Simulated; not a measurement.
# Into the barrier: TiC/MgO/TiC

The density of states of TiC/MgO/TiC, layer by layer along the current (PBE). Dotted lines bound the barrier, the dashed one is the Fermi level; the scale's end colour stands for higher values too. The parts are TiC rock salt (111), MgO rock salt (111) and TiC rock salt (111). To fit on one net, parts of the stack are strained in the plane by up to 1.9 %. The barrier's end planes leave it with Mg₄O₃ in the cell rather than whole units of MgO. The stack stands between vacuum, so its outermost layers are free surfaces.

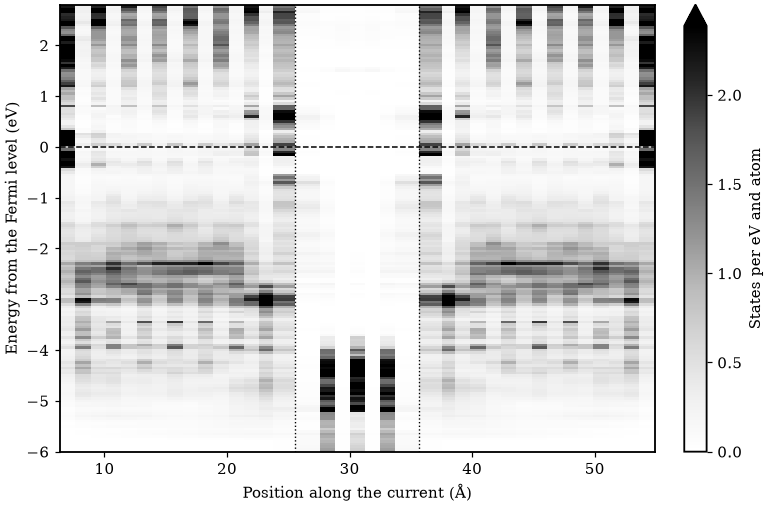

Within 0.15 eV of the Fermi level the layers inside both electrodes have 0.12 to 0.33 (C) and 0.16 to 0.73 (Ti) states per eV and atom; the barrier's first layer has 0.041 (Mg), its last one 0.041 (Mg), and those between them 0.0016 to 0.017 (O) and about 0.00087 (Mg). States of a metal reach a little way into an insulator beside it; here few of them are left in the middle. Only some of the empty bands were computed, so the map stops below the last of them and may lack states near its top.

Cost of the run (SCF, transmission and DOS, PBE, Mg4Ti16C14O3, 37 atoms, k-mesh 12×12×1, cutoff 420 eV): 51 s of wall time on 8 threads of Arm Neoverse V2, shared host.
